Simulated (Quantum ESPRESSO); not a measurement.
# Band extrema and thermoelectric coefficients of NaTlCl2 (invented, CuAu-ordered zincblende type), part 5 of 7

Wanted: the gap, valleys, effective masses and constant-relaxation-time transport of NaTlCl2 (invented, CuAu-ordered zincblende type).

Quantum ESPRESSO 7.5; DFT LDA, scalar-relativistic, plane waves, GBRV ultrasoft pseudopotentials.

So far, gap on the ground-state mesh (eV): step 2 (a first look on a coarse mesh) 2.35; step 3 (relaxing the structure) 2.91. The relaxed cell has a = 4.550, c = 6.444 Å (conventional setting).

### 6. Bands along a path

Eigenvalues along a path through the zone show the dispersion between the points of the mesh.

A path through the symmetry points, for the eye.

File bands.in:

```
&control
  verbosity = 'high'
   calculation = 'bands'
   prefix = 'x'
   outdir = './tmp'
   pseudo_dir = './pseudo'
/
&system
  nbnd = 28
   ibrav = 0
   nat = 4
   ntyp = 3
   ecutwfc = 45.0
   ecutrho = 270.0
   occupations = 'fixed'
/
&electrons
  diago_full_acc = .true.
  diago_thr_init = 1.0d-9
   conv_thr = 1.0d-12
   mixing_beta = 0.7
   electron_maxstep = 100
/
ATOMIC_SPECIES
 Na     22.9898  Na.upf
 Tl    204.3800  Tl.upf
 Cl     35.4500  Cl.upf
CELL_PARAMETERS angstrom
     4.550387703    0.000000000    0.000000000
     0.000000000    4.550387703    0.000000000
     0.000000000    0.000000000    6.443850544
ATOMIC_POSITIONS crystal
 Na     0.000000000   0.000000000   0.000000000
 Tl     0.500000000   0.500000000   0.500000000
 Cl     0.000000000   0.500000000   0.205896582
 Cl     0.500000000   0.000000000   0.794103418
K_POINTS crystal
 75
   0.000000000  0.000000000  0.000000000 1
   0.000000000  0.062500000  0.000000000 1
   0.000000000  0.125000000  0.000000000 1
   0.000000000  0.187500000  0.000000000 1
   0.000000000  0.250000000  0.000000000 1
   0.000000000  0.312500000  0.000000000 1
   0.000000000  0.375000000  0.000000000 1
   0.000000000  0.437500000  0.000000000 1
      [... 67 more points cut here ...]
```

On the command line:

```console
OMP_NUM_THREADS=1 mpirun -n 4 pw.x -nk 4 -in bands.in > bands.out
```

Log:

```text
[banner, memory and clock lines left out]
Program PWSCF v.7.5

     Atomic positions and unit cell read from directory:
     ./tmp/x.save/

     Message from routine setup:
     using ibrav=0 with symmetry is DISCOURAGED, use correct ibrav instead

     G-vector sticks info

     bravais-lattice index     =            0
     lattice parameter (alat)  =       8.5990  a.u.
     unit-cell volume          =     900.4070 (a.u.)^3
     number of atoms/cell      =            4
     number of atomic types    =            3
     number of electrons       =        36.00
     number of Kohn-Sham states=           28
     kinetic-energy cutoff     =      45.0000  Ry
     charge density cutoff     =     270.0000  Ry
     Exchange-correlation=  SLA  PZ   NOGX NOGC
                           (   1   1   0   0   0   0   0)

     celldm(1)=   8.598987  celldm(2)=   0.000000  celldm(3)=   0.000000
     celldm(4)=   0.000000  celldm(5)=   0.000000  celldm(6)=   0.000000

     crystal axes: (cart. coord. in units of alat)
               a(1) = (   1.000000   0.000000   0.000000 )
               a(2) = (   0.000000   1.000000   0.000000 )
               a(3) = (   0.000000   0.000000   1.416110 )

     reciprocal axes: (cart. coord. in units 2 pi/alat)
               b(1) = (  1.000000  0.000000  0.000000 )
               b(2) = (  0.000000  1.000000  0.000000 )
               b(3) = (  0.000000  0.000000  0.706160 )

     PseudoPot. # 1 for Na read from file:
     ./pseudo/Na.upf
     Pseudo is Ultrasoft, Zval =  9.0
     Using radial grid of  819 points,  5 beta functions with:
                l(1) =   0
                l(2) =   0
                l(3) =   1
                l(4) =   1
                l(5) =   2
     Q(r) pseudized with  8 coefficients,  rinner =    1.250   1.250   1.250
                                                       1.250   1.250

     PseudoPot. # 2 for Tl read from file:
     ./pseudo/Tl.upf
     Pseudo is Ultrasoft + core correction, Zval = 13.0
     Using radial grid of  899 points,  6 beta functions with:
                l(1) =   0
                l(2) =   0
                l(3) =   1
                l(4) =   1
                l(5) =   2
                l(6) =   2
     Q(r) pseudized with  6 coefficients,  rinner =    1.100   1.100   1.100
                                                       1.100   1.100

     PseudoPot. # 3 for Cl read from file:
     ./pseudo/Cl.upf
     Pseudo is Ultrasoft + core correction, Zval =  7.0
     Using radial grid of  909 points,  6 beta functions with:
                l(1) =   0
                l(2) =   0
                l(3) =   1
                l(4) =   1
                l(5) =   2
                l(6) =   2
     Q(r) pseudized with  8 coefficients,  rinner =    1.300   1.300   1.300
                                                       1.300   1.300

     atomic species   valence    mass     pseudopotential
     Na                9.00    22.98980     Na( 1.00)
     Tl               13.00   204.38000     Tl( 1.00)
     Cl                7.00    35.45000     Cl( 1.00)

      8 Sym. Ops. (no inversion) found

   Cartesian axes

     site n.     atom                  positions (alat units)
         1        Na     tau(   1) = (   0.0000000   0.0000000   0.0000000  )
         2        Tl     tau(   2) = (   0.5000000   0.5000000   0.7080551  )
         3        Cl     tau(   3) = (   0.0000000   0.5000000   0.2915723  )
         4        Cl     tau(   4) = (   0.5000000   0.0000000   1.1245380  )

   Crystallographic axes

     site n.     atom                  positions (cryst. coord.)
         1        Na     tau(   1) = (  0.0000000  0.0000000  0.0000000  )
         2        Tl     tau(   2) = (  0.5000000  0.5000000  0.5000000  )
         3        Cl     tau(   3) = (  0.0000000  0.5000000  0.2058966  )
         4        Cl     tau(   4) = (  0.5000000  0.0000000  0.7941034  )

     number of k points=    75
                       cart. coord. in units 2pi/alat
        k(    1) = (   0.0000000   0.0000000   0.0000000), wk =   0.0266667
        k(    2) = (   0.0000000   0.0625000   0.0000000), wk =   0.0266667
        k(    3) = (   0.0000000   0.1250000   0.0000000), wk =   0.0266667
        k(    4) = (   0.0000000   0.1875000   0.0000000), wk =   0.0266667
        k(    5) = (   0.0000000   0.2500000   0.0000000), wk =   0.0266667
        k(    6) = (   0.0000000   0.3125000   0.0000000), wk =   0.0266667
        [...]

                       cryst. coord.
        k(    1) = (   0.0000000   0.0000000   0.0000000), wk =   0.0266667
        k(    2) = (   0.0000000   0.0625000   0.0000000), wk =   0.0266667
        k(    3) = (   0.0000000   0.1250000   0.0000000), wk =   0.0266667
        k(    4) = (   0.0000000   0.1875000   0.0000000), wk =   0.0266667
        k(    5) = (   0.0000000   0.2500000   0.0000000), wk =   0.0266667
        k(    6) = (   0.0000000   0.3125000   0.0000000), wk =   0.0266667
        [...]

     Dense  grid:    67475 G-vectors     FFT dimensions: (  45,  45,  64)

     Smooth grid:    36629 G-vectors     FFT dimensions: (  40,  40,  54)

     Dynamical RAM for                 wfc:       1.96 MB

     Dynamical RAM for     wfc (w. buffer):       1.96 MB

     Dynamical RAM for           str. fact:       3.09 MB

     Dynamical RAM for           local pot:       0.00 MB

     Dynamical RAM for          nlocal pot:       4.69 MB

     Dynamical RAM for                qrad:       3.96 MB

     Dynamical RAM for          rho,v,vnew:       6.06 MB

     Dynamical RAM for           G-vectors:       4.14 MB

     Dynamical RAM for          h,s,v(r/c):       0.14 MB

     Dynamical RAM for          <psi|beta>:       0.03 MB

     Dynamical RAM for                 psi:       3.92 MB

     Dynamical RAM for                hpsi:       3.92 MB

     Dynamical RAM for                spsi:       3.92 MB

     Dynamical RAM for      wfcinit/wfcrot:       3.94 MB

     Dynamical RAM for           addusdens:      49.16 MB

     The potential is recalculated from file :
     ./tmp/x.save/charge-density

     negative rho (up, down):  7.511E-02 0.000E+00
     Starting wfcs are   22 randomized atomic wfcs +    6 random wfcs

     Band Structure Calculation
     Davidson diagonalization with overlap

     Computing kpt #:     1  of    19 on this pool

     Computing kpt #:     2  of    19 on this pool

     Computing kpt #:     3  of    19 on this pool

     Computing kpt #:     4  of    19 on this pool

     Computing kpt #:     5  of    19 on this pool

     Computing kpt #:     6  of    19 on this pool

     Computing kpt #:     7  of    19 on this pool

     Computing kpt #:     8  of    19 on this pool

     Computing kpt #:     9  of    19 on this pool

     Computing kpt #:    10  of    19 on this pool

     Computing kpt #:    11  of    19 on this pool

     Computing kpt #:    12  of    19 on this pool

     Computing kpt #:    13  of    19 on this pool

     Computing kpt #:    14  of    19 on this pool

     Computing kpt #:    15  of    19 on this pool

     Computing kpt #:    16  of    19 on this pool

     Computing kpt #:    17  of    19 on this pool

     Computing kpt #:    18  of    19 on this pool

     Computing kpt #:    19  of    19 on this pool

     ethr =  1.00E-09,  avg # of iterations = 66.7

     End of band structure calculation

          k = 0.0000 0.0000 0.0000 (  4551 PWs)   bands (ev):

   -48.0748 -20.6058 -20.5839 -20.5839 -12.2193 -12.0316  -8.0865  -8.0794
    -8.0794  -8.0537  -8.0392  -3.1582  -0.6428  -0.6428  -0.2936  -0.1107
    -0.1107   0.3151   5.1721   6.3240   7.0097   7.0097   8.7902   8.8612
    11.7468  11.7468  11.9404  12.1661

          k = 0.0000 0.0625 0.0000 (  4557 PWs)   bands (ev):

   -48.0747 -20.6057 -20.5842 -20.5839 -12.2161 -12.0319  -8.0914  -8.0793
    -8.0718  -8.0544  -8.0382  -3.1559  -0.6726  -0.6358  -0.2971  -0.2066
    -0.1137   0.4168   5.2030   6.2013   7.0193   7.1329   8.7938   8.8820
    11.4481  11.6738  11.9842  12.0804

          k = 0.0000 0.1250 0.0000 (  4581 PWs)   bands (ev):

   -48.0747 -20.6056 -20.5851 -20.5839 -12.2065 -12.0330  -8.0960  -8.0790
    -8.0597  -8.0562  -8.0353  -3.1502  -0.7497  -0.6154  -0.3812  -0.3091
    -0.1225   0.6041   5.2790   5.9767   7.0468   7.3672   8.7946   8.9627
    11.0177  11.4927  11.6350  12.1701

          k = 0.0000 0.1875 0.0000 (  4576 PWs)   bands (ev):

   -48.0747 -20.6053 -20.5864 -20.5838 -12.1915 -12.0353  -8.0980  -8.0785
    -8.0588  -8.0465  -8.0307  -3.1442  -0.8465  -0.5827  -0.5477  -0.3463
    -0.1378   0.7938   5.3248   5.8245   7.0878   7.5775   8.8368   9.0833
    10.6127  11.2390  11.3255  11.9167

     [... levels at further points cut ...]
          k = 0.5000 0.5000 0.3531 (  4536 PWs)   bands (ev):

   -48.0746 -20.6024 -20.5920 -20.5920 -12.0477 -12.0477  -8.0906  -8.0590
    -8.0151  -7.9973  -7.9973  -3.1603  -1.1803  -1.0396  -0.7276  -0.7276
    -0.5747   1.5640   5.4621   5.4621   7.9813   8.0774   8.3759   8.3759
     9.5318   9.8438  11.8696  13.7131

     XML data file, pseudopotentials, collected wavefunctions
```

Wall time 33 s (4 MPI ranks of Intel Xeon Platinum 8375C at 2.90GHz (Ice Lake), shared host); peak memory 0.12 GiB; 2.2 min of CPU time.

Electronic bands along the path, in eV, zero at the Fermi or highest occupied level of the dense run; v1 is the highest filled band, c1 the lowest empty one:

```
    point     v4     v3     v2     v1    c1    c2    c3    c4
        Γ  -1.86  -1.68  -1.68  -1.25  3.61  4.76  5.45  5.45
        X  -2.31  -1.91  -1.86  -0.28  3.33  4.69  5.69  6.51
        M  -2.20  -2.20  -2.04  -0.44  3.17  3.17  6.31  6.47
        Γ  -1.86  -1.68  -1.68  -1.25  3.61  4.76  5.45  5.45
        Z  -1.99  -1.90  -1.90  -0.47  2.91  5.47  5.47  5.65
        R  -1.91  -1.88  -1.85  -0.83  3.43  4.84  5.39  6.21
        A  -2.29  -2.29  -2.14   0.00  3.90  3.90  6.42  6.51
        Z  -1.99  -1.90  -1.90  -0.47  2.91  5.47  5.47  5.65
jump to X  -2.31  -1.91  -1.86  -0.28  3.33  4.69  5.69  6.51
        R  -1.91  -1.88  -1.85  -0.83  3.43  4.84  5.39  6.21
jump to M  -2.20  -2.20  -2.04  -0.44  3.17  3.17  6.31  6.47
        A  -2.29  -2.29  -2.14   0.00  3.90  3.90  6.42  6.51
```

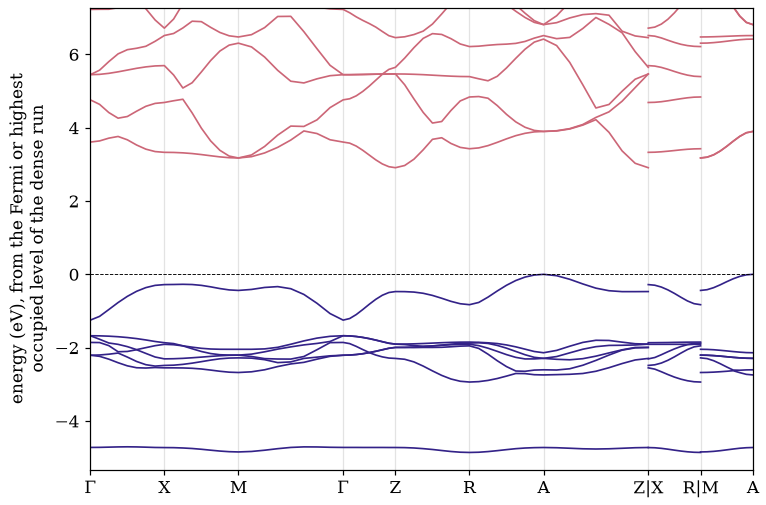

Electronic bands along the path; lines of filled and empty bands in two colours.

On this path the gap is indirect, 2.91 eV, with the valence top at A and the conduction bottom at Z. The least direct gap is 3.38 eV.

### 7. Locating the extrema

An extremum need not lie on a mesh point. Small steps around each candidate give slope and curvature, and a Newton step moves towards the true extremum.

Changes to bands.in since step 6:

```diff
@@ -37,11 +37,21 @@
 K_POINTS crystal
- 75
-   0.000000000  0.000000000  0.000000000 1
-   0.000000000  0.062500000  0.000000000 1
-   0.000000000  0.125000000  0.000000000 1
-   0.000000000  0.187500000  0.000000000 1
-   0.000000000  0.250000000  0.000000000 1
-   0.000000000  0.312500000  0.000000000 1
-   0.000000000  0.375000000  0.000000000 1
-   0.000000000  0.437500000  0.000000000 1
-      [... 67 more points cut here ...]
+ 19
+   0.142857143 -0.500000000  0.000000000 1
+   0.178165129 -0.500000000  0.000000000 1
+   0.142857143 -0.464692014  0.000000000 1
+   0.142857143 -0.500000000  0.050000000 1
+   0.167823659 -0.475033484  0.000000000 1
+   0.167823659 -0.524966516  0.000000000 1
+   0.167823659 -0.500000000  0.035355339 1
+   0.167823659 -0.500000000 -0.035355339 1
+   0.142857143 -0.475033484  0.035355339 1
+   0.142857143 -0.475033484 -0.035355339 1
+   0.107549157 -0.500000000  0.000000000 1
+   0.142857143 -0.535307986  0.000000000 1
+   0.142857143 -0.500000000 -0.050000000 1
+   0.117890626 -0.524966516  0.000000000 1
+   0.117890626 -0.475033484  0.000000000 1
+   0.117890626 -0.500000000 -0.035355339 1
+   0.117890626 -0.500000000  0.035355339 1
+   0.142857143 -0.524966516 -0.035355339 1
+   0.142857143 -0.524966516  0.035355339 1
```

Log:

```text
[banner, memory and clock lines left out]
Program PWSCF v.7.5

     Atomic positions and unit cell read from directory:
     ./tmp/x.save/

     Message from routine setup:
     using ibrav=0 with symmetry is DISCOURAGED, use correct ibrav instead

     G-vector sticks info

     bravais-lattice index     =            0
     lattice parameter (alat)  =       8.5990  a.u.
     unit-cell volume          =     900.4070 (a.u.)^3
     number of atoms/cell      =            4
     number of atomic types    =            3
     number of electrons       =        36.00
     number of Kohn-Sham states=           28
     kinetic-energy cutoff     =      45.0000  Ry
     charge density cutoff     =     270.0000  Ry
     Exchange-correlation=  SLA  PZ   NOGX NOGC
                           (   1   1   0   0   0   0   0)

     celldm(1)=   8.598987  celldm(2)=   0.000000  celldm(3)=   0.000000
     celldm(4)=   0.000000  celldm(5)=   0.000000  celldm(6)=   0.000000

     crystal axes: (cart. coord. in units of alat)
               a(1) = (   1.000000   0.000000   0.000000 )
               a(2) = (   0.000000   1.000000   0.000000 )
               a(3) = (   0.000000   0.000000   1.416110 )

     reciprocal axes: (cart. coord. in units 2 pi/alat)
               b(1) = (  1.000000  0.000000  0.000000 )
               b(2) = (  0.000000  1.000000  0.000000 )
               b(3) = (  0.000000  0.000000  0.706160 )

     PseudoPot. # 1 for Na read from file:
     ./pseudo/Na.upf
     Pseudo is Ultrasoft, Zval =  9.0
     Using radial grid of  819 points,  5 beta functions with:
                l(1) =   0
                l(2) =   0
                l(3) =   1
                l(4) =   1
                l(5) =   2
     Q(r) pseudized with  8 coefficients,  rinner =    1.250   1.250   1.250
                                                       1.250   1.250

     PseudoPot. # 2 for Tl read from file:
     ./pseudo/Tl.upf
     Pseudo is Ultrasoft + core correction, Zval = 13.0
     Using radial grid of  899 points,  6 beta functions with:
                l(1) =   0
                l(2) =   0
                l(3) =   1
                l(4) =   1
                l(5) =   2
                l(6) =   2
     Q(r) pseudized with  6 coefficients,  rinner =    1.100   1.100   1.100
                                                       1.100   1.100

     PseudoPot. # 3 for Cl read from file:
     ./pseudo/Cl.upf
     Pseudo is Ultrasoft + core correction, Zval =  7.0
     Using radial grid of  909 points,  6 beta functions with:
                l(1) =   0
                l(2) =   0
                l(3) =   1
                l(4) =   1
                l(5) =   2
                l(6) =   2
     Q(r) pseudized with  8 coefficients,  rinner =    1.300   1.300   1.300
                                                       1.300   1.300

     atomic species   valence    mass     pseudopotential
     Na                9.00    22.98980     Na( 1.00)
     Tl               13.00   204.38000     Tl( 1.00)
     Cl                7.00    35.45000     Cl( 1.00)

      8 Sym. Ops. (no inversion) found

   Cartesian axes

     site n.     atom                  positions (alat units)
         1        Na     tau(   1) = (   0.0000000   0.0000000   0.0000000  )
         2        Tl     tau(   2) = (   0.5000000   0.5000000   0.7080551  )
         3        Cl     tau(   3) = (   0.0000000   0.5000000   0.2915723  )
         4        Cl     tau(   4) = (   0.5000000   0.0000000   1.1245380  )

   Crystallographic axes

     site n.     atom                  positions (cryst. coord.)
         1        Na     tau(   1) = (  0.0000000  0.0000000  0.0000000  )
         2        Tl     tau(   2) = (  0.5000000  0.5000000  0.5000000  )
         3        Cl     tau(   3) = (  0.0000000  0.5000000  0.2058966  )
         4        Cl     tau(   4) = (  0.5000000  0.0000000  0.7941034  )

     number of k points=    19
                       cart. coord. in units 2pi/alat
        k(    1) = (   0.1428571  -0.5000000   0.0000000), wk =   0.1052632
        k(    2) = (   0.1781651  -0.5000000   0.0000000), wk =   0.1052632
        k(    3) = (   0.1428571  -0.4646920   0.0000000), wk =   0.1052632
        k(    4) = (   0.1428571  -0.5000000   0.0353080), wk =   0.1052632
        k(    5) = (   0.1678237  -0.4750335   0.0000000), wk =   0.1052632
        k(    6) = (   0.1678237  -0.5249665   0.0000000), wk =   0.1052632
        [...]

                       cryst. coord.
        k(    1) = (   0.1428571  -0.5000000   0.0000000), wk =   0.1052632
        k(    2) = (   0.1781651  -0.5000000   0.0000000), wk =   0.1052632
        k(    3) = (   0.1428571  -0.4646920   0.0000000), wk =   0.1052632
        k(    4) = (   0.1428571  -0.5000000   0.0500000), wk =   0.1052632
        k(    5) = (   0.1678237  -0.4750335   0.0000000), wk =   0.1052632
        k(    6) = (   0.1678237  -0.5249665   0.0000000), wk =   0.1052632
        [...]

     Dense  grid:    67475 G-vectors     FFT dimensions: (  45,  45,  64)

     Smooth grid:    36629 G-vectors     FFT dimensions: (  40,  40,  54)

     Dynamical RAM for                 wfc:       1.96 MB

     Dynamical RAM for     wfc (w. buffer):       1.96 MB

     Dynamical RAM for           str. fact:       3.09 MB

     Dynamical RAM for           local pot:       0.00 MB

     Dynamical RAM for          nlocal pot:       4.69 MB

     Dynamical RAM for                qrad:       3.96 MB

     Dynamical RAM for          rho,v,vnew:       6.06 MB

     Dynamical RAM for           G-vectors:       4.14 MB

     Dynamical RAM for          h,s,v(r/c):       0.14 MB

     Dynamical RAM for          <psi|beta>:       0.03 MB

     Dynamical RAM for                 psi:       3.92 MB

     Dynamical RAM for                hpsi:       3.92 MB

     Dynamical RAM for                spsi:       3.92 MB

     Dynamical RAM for      wfcinit/wfcrot:       3.94 MB

     Dynamical RAM for           addusdens:      49.16 MB

     The potential is recalculated from file :
     ./tmp/x.save/charge-density

     negative rho (up, down):  7.511E-02 0.000E+00
     Starting wfcs are   22 randomized atomic wfcs +    6 random wfcs

     Band Structure Calculation
     Davidson diagonalization with overlap

     Computing kpt #:     1  of     5 on this pool

     Computing kpt #:     2  of     5 on this pool

     Computing kpt #:     3  of     5 on this pool

     Computing kpt #:     4  of     5 on this pool

     Computing kpt #:     5  of     5 on this pool

     ethr =  1.00E-09,  avg # of iterations = 51.2

     End of band structure calculation

          k = 0.1429-0.5000 0.0000 (  4590 PWs)   bands (ev):

   -48.0747 -20.6038 -20.5923 -20.5851 -12.0819 -12.0759  -8.0896  -8.0742
    -8.0627  -8.0057  -8.0051  -3.1763  -0.9914  -0.8836  -0.7238  -0.4089
    -0.3965   1.2919   4.8737   6.2642   6.6463   8.3405   9.0538   9.0549
    10.2854  10.4477  10.8207  12.0978

          k = 0.1782-0.5000 0.0000 (  4594 PWs)   bands (ev):

   -48.0747 -20.6037 -20.5922 -20.5859 -12.0779 -12.0726  -8.0872  -8.0762
    -8.0568  -8.0052  -8.0044  -3.1848  -0.9967  -0.8644  -0.7149  -0.4542
    -0.4175   1.2882   4.8625   6.0333   6.7518   8.4465   8.9682   9.2477
    10.1286  10.4803  10.6798  12.3170

          k = 0.1429-0.4647 0.0000 (  4584 PWs)   bands (ev):

   -48.0747 -20.6039 -20.5922 -20.5852 -12.0892 -12.0696  -8.0898  -8.0740
    -8.0628  -8.0062  -8.0055  -3.1750  -0.9866  -0.8930  -0.7095  -0.4286
    -0.3766   1.2873   4.8817   6.2531   6.6505   8.3411   8.9990   9.1253
    10.2716  10.4339  10.8173  12.0793

          k = 0.1429-0.5000 0.0353 (  4584 PWs)   bands (ev):

   -48.0747 -20.6038 -20.5923 -20.5851 -12.0819 -12.0759  -8.0896  -8.0742
    -8.0626  -8.0056  -8.0051  -3.1786  -1.0080  -0.8785  -0.7078  -0.4072
    -0.3956   1.2848   4.8788   6.2640   6.6549   8.3170   9.0512   9.0760
    10.3001  10.4188  10.8416  12.1042

     [... levels at further points cut ...]
          k = 0.1429-0.5250 0.0250 (  4592 PWs)   bands (ev):

   -48.0747 -20.6038 -20.5922 -20.5852 -12.0864 -12.0719  -8.0897  -8.0741
    -8.0627  -8.0059  -8.0053  -3.1768  -0.9977  -0.8856  -0.7084  -0.4206
    -0.3834   1.2861   4.8803   6.2585   6.6525   8.3292   9.0161   9.1095
    10.2858  10.4270  10.8289  12.0915

     XML data file, pseudopotentials, collected wavefunctions
```

Run time: 9.9 s. Hardware: 4 MPI ranks; peak memory 0.11 GiB; 39 s of CPU time.

(Continued in part 6 of 7.)

[Launcher and loader lines and one remark on files are left out of these logs.]

[Logs are printed without paths, hosts, clocks, repeated set-up lines and the standing remarks that a program may print on its own settings, such as how far it seeks lower states.]

[Hosts, paths, dates, database ids (printed as entryN), source tags and the programs' standing remarks are cut or masked in the printed files.]
